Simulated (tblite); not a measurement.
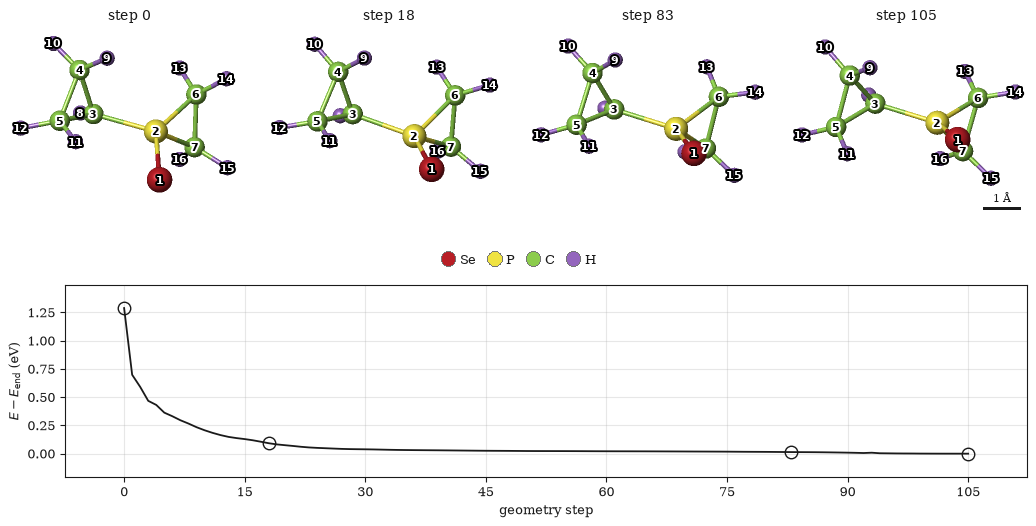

Frames of a relaxation of C₅H₉PSe, marked on the history of the run. A ball-and-stick model, seen at a tilt.

All numbers below come from GFN2-xTB geometry optimisation, gas phase in tblite. 

**Describe the path.**

The energy falls by 1.289 eV in 105 geometry steps. The atom that moves furthest after the best rigid fit is Se1 (1.43 Å). Largest moves by element: Se 1.43 Å, H 0.64 Å, C 0.36 Å, P 0.30 Å. Near-neighbour distances that change, for instance: Se1–P2 1.927 → 2.092 Å, C6–C7 1.494 → 1.541 Å, C4–C5 1.531 → 1.489 Å, C4–H9 1.122 → 1.082 Å. Bond angles that change, for instance: Se1–P2–C6 139.2° → 124.4°, Se1–P2–C7 110.8° → 124.3°, C3–P2–C7 120.4° → 108.7°. From step 0 to 18: Se1 moves most (0.64 Å), energy −1.197 eV. From step 18 to 83: Se1 moves most (0.46 Å), energy −0.078 eV. From step 83 to 105: H8 moves most (0.40 Å), energy −0.014 eV.

The GFN2-xTB geometry optimisation behind this (16 atoms in its input) needed 0.58 s of wall time on one thread of Arm Neoverse V2, with a peak memory of 0.18 GiB. The host was shared with other jobs.
